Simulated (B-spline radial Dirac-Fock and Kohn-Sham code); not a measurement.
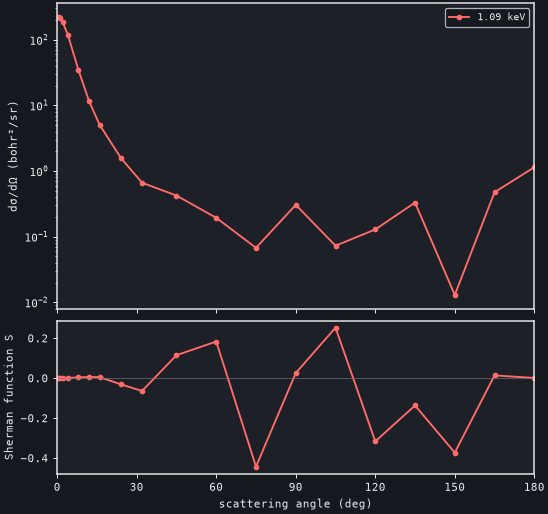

Figure. Differential cross section for elastic electron scattering and the Sherman function against angle at 1.09 keV, computed at the marked angles. Species: neutral Db. Computed with a B-spline radial code: Dirac partial waves in the static Dirac–Fock field with Furness–McCarthy exchange, no polarisation or absorption.

At 1.09 keV the cross section is 222 bohr²/sr at 0°, 0.31 at 90° and 1.1 at 180°, with minima near 75°, 105° and 150°; among the marked angles the Sherman function is largest in size at 75° (−0.44), though it can peak far more sharply between them at a deep minimum; the integral is 11.6 bohr².
